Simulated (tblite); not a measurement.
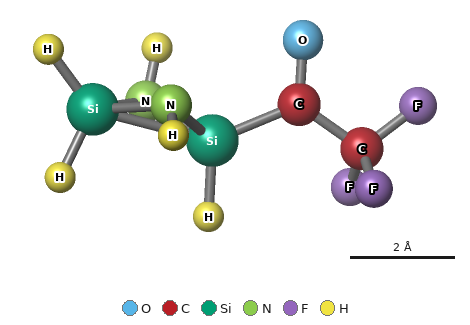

*The structure as given in the input (ball-and-stick view, seen at a tilt).*

## Geometry relaxation, with input and output: C2H5F3N2OSi2

System: C2H5F3N2OSi2.
Method: GFN2-xTB geometry optimisation, gas phase (tblite 0.8.0).

It belongs to a series of runs on one base structure; here: H on Si replaced by COCF3.

**Output**
```
step      E/eV     max force
  0    -935.80015    3.962
  1    -936.04715    5.036
  2    -936.26556    1.005
  3    -936.35425    0.970
  4    -936.43774    0.985
  5    -936.47865    0.594
  6    -936.55905    0.704
  7    -936.60237    0.871
  8    -936.64107    0.606
  9    -936.67156    0.522
 10    -936.71201    0.748
 11    -936.74668    0.664
 12    -936.77176    0.581
 13    -936.78978    0.436
 14    -936.80822    0.693
 15    -936.83295    0.704
 16    -936.85728    0.419
 17    -936.83965    1.611
 18    -936.88132    0.314
 19    -936.89167    0.258
 20    -936.91946    0.686
 21    -936.93112    0.259
 22    -936.94065    0.232
 23    -936.97021    0.477
 24    -936.97727    0.307
 25    -936.98408    0.139
 26    -936.98694    0.159
 27    -936.99013    0.175
 28    -936.99324    0.140
 29    -936.99635    0.129
 30    -936.99952    0.125
 31    -937.00257    0.156
 32    -937.00502    0.138
 33    -937.00696    0.112
 34    -937.00910    0.141
 35    -937.01155    0.198
 36    -937.01398    0.163
 37    -937.01539    0.087
 38    -937.01638    0.091
 39    -937.01767    0.136
 40    -937.01959    0.202
 41    -937.02201    0.201
 42    -937.02504    0.144
 43    -937.02889    0.153
 44    -937.03321    0.167
 45    -937.03645    0.158
 46    -937.03828    0.126
 47    -937.03982    0.097
 48    -937.04170    0.132
 49    -937.04379    0.143
 50    -937.04559    0.132
 51    -937.04669    0.081
 52    -937.04732    0.080
 53    -937.04779    0.065
 54    -937.04827    0.063
 55    -937.04889    0.070
 56    -937.04930    0.058
 57    -937.04972    0.062
 58    -937.05012    0.057
 59    -937.05045    0.050
 60    -937.05076    0.042
 61    -937.05103    0.044
 62    -937.05128    0.049
 63    -937.05147    0.033
 64    -937.05161    0.029
 65    -937.05173    0.027
 66    -937.05187    0.041
 67    -937.05203    0.052
 68    -937.05219    0.040
 69    -937.05230    0.027
 70    -937.05238    0.026
 71    -937.05247    0.034
 72    -937.05259    0.039
 73    -937.05271    0.033
 74    -937.05282    0.032
 75    -937.05293    0.026
 76    -937.05307    0.039
 77    -937.05322    0.043
 78    -937.05336    0.034
 79    -937.05345    0.028
 80    -937.05351    0.023
 81    -937.05357    0.022
 82    -937.05363    0.027
 83    -937.05370    0.034
 84    -937.05376    0.031
 85    -937.05380    0.019
 86    -937.05383    0.010
 87    -937.05385    0.008
```

**Trajectory as extended XYZ (Å, eV, eV/Å), 7 of the 88 frames kept, from step=0 to step=87**
```
15
Properties=species:S:1:pos:R:3:forces:R:3 step=0 energy=-935.80015
O    -1.3844   -0.9267    1.2536   -0.5250   1.1400  -2.6830
C    -1.4134   -0.4032    0.1218    0.1620  -1.3450   3.7230
Si    0.2118    0.0491   -0.5896    1.4600   0.6930  -0.2160
N     1.4924   -1.1683   -0.4367   -0.2440   0.0730   1.2080
Si    2.5943    0.2025   -0.0700    0.2960   0.0040   0.7640
N     1.1526    1.0646    0.5568   -0.0880   0.8430  -1.7490
C    -2.7042   -0.1722   -0.5981   -0.7300  -0.7290   0.4850
F    -2.6055   -0.8986   -1.7711   -0.6590   1.2980   0.9260
F    -3.7305   -0.7201    0.1571    0.7430   1.0300  -1.4510
F    -2.9292    1.1690   -0.8081   -0.0410  -1.8660  -0.1860
H     0.1582    0.6002   -1.9558   -0.1640  -0.2750   0.2160
H     1.3584   -1.6969    0.4725    0.1960   0.4450  -1.5490
H     3.5607   -0.0745    0.9995   -0.2500   0.0630  -0.2710
H     3.1215    0.8920   -1.2547   -0.1170  -0.3730   0.1650
H     1.1130    2.0911    0.3953   -0.0390  -1.0010   0.6180
15
Properties=species:S:1:pos:R:3:forces:R:3 step=14 energy=-936.80822
O    -1.5019   -0.9713    1.3454    0.1330  -0.2870   0.6170
C    -1.4151   -0.4457    0.2786   -0.1100   0.0880  -0.0220
Si    0.1855    0.1475   -0.5645    0.1140   0.0200   0.0300
N     1.4942   -0.9682   -0.3758   -0.0340  -0.2370   0.0110
Si    2.6515    0.2786    0.0352   -0.0890  -0.0470   0.0790
N     1.2235    1.2896    0.2349   -0.0600  -0.0190   0.0820
C    -2.6888   -0.2338   -0.5407   -0.1830   0.0730  -0.1550
F    -2.5995   -0.8517   -1.7283    0.0290   0.0620  -0.1080
F    -3.8287   -0.6505    0.0207    0.1940   0.0190   0.0520
F    -2.8309    1.0811   -0.7785   -0.0480   0.1060  -0.1680
H    -0.0678    0.3900   -1.9770   -0.1040   0.0900  -0.0390
H     1.4463   -1.8898    0.0194    0.0720  -0.0080  -0.1970
H     3.5406   -0.0253    1.1394   -0.1170   0.1060   0.1240
H     3.2930    0.6298   -1.2148    0.1800   0.1030  -0.0880
H     1.0937    2.2276    0.5785    0.0230  -0.0690  -0.2170
15
Properties=species:S:1:pos:R:3:forces:R:3 step=29 energy=-936.99635
O    -1.5472   -0.9809    1.4578    0.0540   0.0510   0.0450
C    -1.4298   -0.4471    0.3936    0.0180  -0.0740  -0.0350
Si    0.1543    0.0861   -0.5453    0.0030   0.0510  -0.0140
N     1.4836   -0.9935   -0.3256    0.0320  -0.0300   0.0230
Si    2.6444    0.2518    0.0806    0.0230   0.0840   0.0380
N     1.2086    1.2549    0.1674    0.0460   0.0250   0.0550
C    -2.6653   -0.2049   -0.4925   -0.0720  -0.0090   0.0170
F    -2.5162   -0.8630   -1.6581   -0.0150   0.0670  -0.0100
F    -3.8326   -0.5915    0.0167   -0.0470  -0.0440   0.1040
F    -2.7836    1.1015   -0.7861    0.0660  -0.0050  -0.0800
H    -0.2446    0.4064   -1.9088    0.0080  -0.0140  -0.0940
H     1.5951   -1.9713   -0.5245    0.0050   0.0830  -0.0160
H     3.3389    0.1373    1.3571   -0.0830  -0.0580  -0.0800
H     3.4801    0.5782   -1.0741   -0.0160  -0.0230   0.0870
H     1.1098    2.2439    0.3141   -0.0220  -0.1050  -0.0380
15
Properties=species:S:1:pos:R:3:forces:R:3 step=44 energy=-937.03321
O    -1.4314   -0.8594    1.4686    0.0070   0.0490  -0.1590
C    -1.3760   -0.4308    0.3504    0.1010  -0.0060   0.0980
Si    0.1767    0.0760   -0.6563   -0.0720  -0.0940   0.0430
N     1.5060   -0.9898   -0.3748   -0.0060  -0.0080  -0.0790
Si    2.6210    0.2518    0.1558   -0.0450  -0.0280  -0.0660
N     1.1786    1.2459    0.1217   -0.0560  -0.0270  -0.0250
C    -2.6662   -0.2065   -0.4580   -0.0170  -0.0560   0.0660
F    -2.6410   -0.9102   -1.6042    0.0630   0.0520  -0.0210
F    -3.7851   -0.5499    0.1754   -0.1090   0.0790   0.0340
F    -2.7670    1.0922   -0.8007   -0.0320  -0.0880  -0.0090
H    -0.2265    0.3390   -2.0304    0.0060   0.0190  -0.0480
H     1.6579   -1.9242   -0.7029    0.0620  -0.0270   0.0340
H     3.1672    0.0069    1.4788    0.0010   0.0270   0.0000
H     3.5486    0.6400   -0.9018    0.0360  -0.0080   0.0660
H     1.0329    2.2269    0.2508    0.0620   0.1160   0.0650
15
Properties=species:S:1:pos:R:3:forces:R:3 step=58 energy=-937.05012
O    -1.3450   -0.8062    1.4649    0.0070  -0.0120   0.0370
C    -1.3452   -0.4080    0.3362    0.0050  -0.0160  -0.0550
Si    0.1752    0.0613   -0.7419    0.0030  -0.0100   0.0060
N     1.5349   -0.9778   -0.4917    0.0160   0.0370  -0.0030
Si    2.5932    0.2411    0.1806    0.0130  -0.0010   0.0120
N     1.1636    1.2431    0.0389   -0.0150   0.0270   0.0010
C    -2.6759   -0.2006   -0.4151    0.0030  -0.0050  -0.0180
F    -2.6933   -0.9501   -1.5326    0.0060  -0.0050  -0.0150
F    -3.7819   -0.4941    0.2684    0.0360   0.0260   0.0190
F    -2.7783    1.0804   -0.8151   -0.0080  -0.0030   0.0030
H    -0.2363    0.2957   -2.1197   -0.0120   0.0110   0.0280
H     1.7196   -1.9176   -0.7840   -0.0240  -0.0380  -0.0010
H     3.0194   -0.0286    1.5457   -0.0180   0.0050  -0.0100
H     3.6436    0.6656   -0.7375   -0.0070  -0.0160   0.0040
H     1.0020    2.2036    0.2752   -0.0070   0.0020  -0.0060
15
Properties=species:S:1:pos:R:3:forces:R:3 step=72 energy=-937.05259
O    -1.3222   -0.8144    1.4551    0.0210  -0.0020  -0.0320
C    -1.3286   -0.4175    0.3247   -0.0180  -0.0220   0.0260
Si    0.1779    0.0645   -0.7619    0.0070   0.0040  -0.0060
N     1.5473   -0.9661   -0.5358   -0.0020  -0.0040   0.0040
Si    2.5855    0.2405    0.1874   -0.0100   0.0120   0.0080
N     1.1609    1.2481    0.0224    0.0160  -0.0160  -0.0060
C    -2.6661   -0.2039   -0.4110    0.0030   0.0000   0.0030
F    -2.7127   -0.9637   -1.5209   -0.0040   0.0010   0.0180
F    -3.7583   -0.4755    0.3021   -0.0050   0.0020  -0.0140
F    -2.7631    1.0741   -0.8217   -0.0020   0.0010  -0.0010
H    -0.2563    0.3177   -2.1282    0.0080  -0.0040   0.0060
H     1.7116   -1.9266   -0.7712   -0.0190   0.0190   0.0000
H     2.9675   -0.0277    1.5654   -0.0010  -0.0050   0.0000
H     3.6611    0.6546   -0.7042    0.0040  -0.0010   0.0010
H     0.9909    2.2039    0.2702    0.0000   0.0160  -0.0080
15
Properties=species:S:1:pos:R:3:forces:R:3 step=87 energy=-937.05385
O    -1.2885   -0.8587    1.4343    0.0000  -0.0040  -0.0030
C    -1.3155   -0.4284    0.3167    0.0020   0.0030  -0.0010
Si    0.1769    0.0788   -0.7789    0.0020  -0.0020   0.0020
N     1.5417   -0.9553   -0.5485    0.0050  -0.0040  -0.0030
Si    2.5745    0.2407    0.1990    0.0010   0.0050   0.0010
N     1.1634    1.2616    0.0030   -0.0020   0.0030   0.0010
C    -2.6610   -0.2058   -0.3994   -0.0020   0.0020   0.0000
F    -2.7278   -0.9795   -1.4986   -0.0080   0.0020  -0.0020
F    -3.7491   -0.4553    0.3275   -0.0040  -0.0020   0.0010
F    -2.7482    1.0679   -0.8253   -0.0040   0.0010   0.0000
H    -0.2598    0.3318   -2.1436    0.0000  -0.0020   0.0030
H     1.6930   -1.9207   -0.7697    0.0040   0.0000   0.0020
H     2.9229   -0.0367    1.5841    0.0000   0.0010   0.0040
H     3.6749    0.6455   -0.6658    0.0020   0.0000  -0.0030
H     0.9982    2.2220    0.2376    0.0050  -0.0030  -0.0020
```

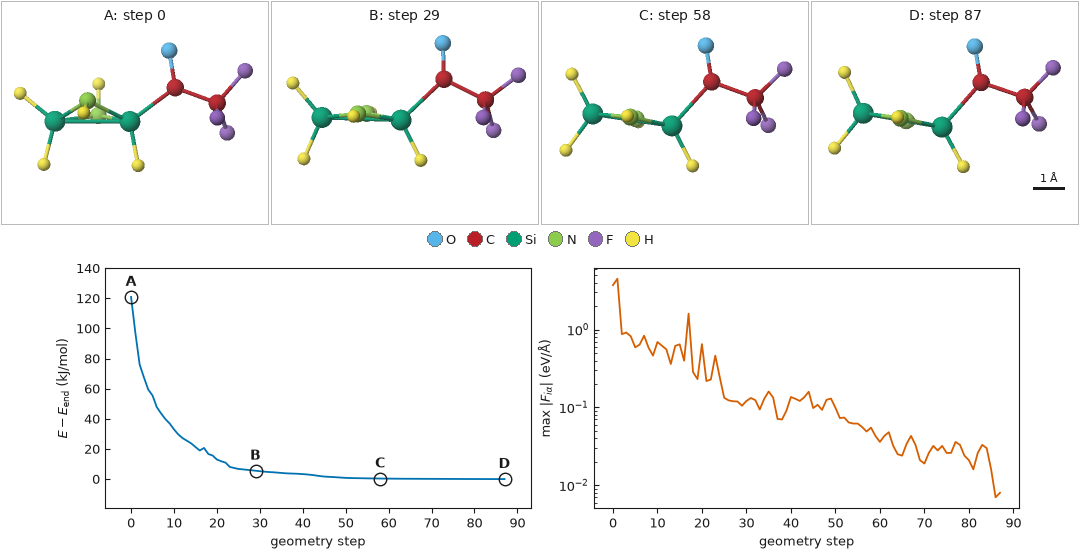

*Frames of the relaxation (ball-and-stick view, seen at a tilt) above the curves, on which the letters mark them (steps are counted from 0).*

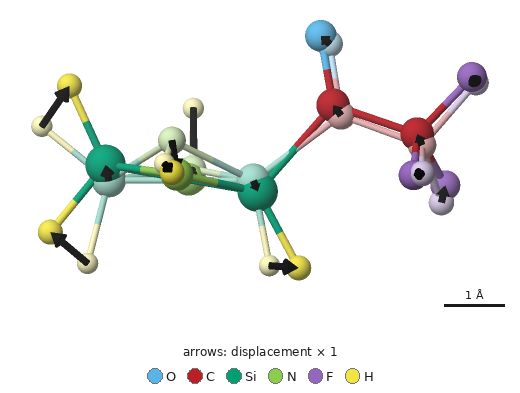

*Start (faint) and end (solid) with the displacements as black arrows, at true length (ball-and-stick view, seen at a tilt). The two geometries are laid on each other by the best rigid fit.*

The atom that moves furthest after the best rigid fit is H12 (1.31 Å). By element the largest moves are H 1.31 Å, N 0.58 Å, F 0.30 Å, Si 0.28 Å, C 0.22 Å, O 0.21 Å. Among the contacts that change: Si3–Si5 2.443 → 2.594 Å, C2–Si3 1.831 → 1.920 Å, Si3–N6 1.797 → 1.727 Å, N4–H12 1.060 → 1.002 Å. Among the angles that change: Si5–Si3–H11 102.1° → 128.3°, Si5–N4–H12 106.4° → 131.6°, Si3–N4–H12 109.0° → 131.8°. The energy falls by 121.0 kJ/mol in 87 geometry steps. The largest force component goes from 3.7 to 0.008 eV/Å. (Atoms are counted from 1 in the order of the input.)

This output came from the following input.

**The input**
```
{"job": {"kind": "relax", "xc": "GFN2-xTB", "basis": "xTB"}, "charge": 0, "multiplicity": 1}
O     -1.384400    -0.926700     1.253600
C     -1.413400    -0.403200     0.121800
Si     0.211800     0.049100    -0.589600
N      1.492400    -1.168300    -0.436700
Si     2.594300     0.202500    -0.070000
N      1.152600     1.064600     0.556800
C     -2.704200    -0.172200    -0.598100
F     -2.605500    -0.898600    -1.771100
F     -3.730500    -0.720100     0.157100
F     -2.929200     1.169000    -0.808100
H      0.158200     0.600200    -1.955800
H      1.358400    -1.696900     0.472500
H      3.560700    -0.074500     0.999500
H      3.121500     0.892000    -1.254700
H      1.113000     2.091100     0.395300
```

The first line tells a small driver script what to run in tblite; the rest is the geometry in Å.

Run as:
```bash
OMP_NUM_THREADS=1 python <driver script> task.json out
```

**Key numbers**

- outcome: converged
- total energy: −937.0538 eV
- hardware: 1 CPU thread, shared host
- wall time: 1.4 s
- peak memory: 0.18 GiB

Hardware: one thread of Arm Neoverse N1. The machine was shared with other jobs.
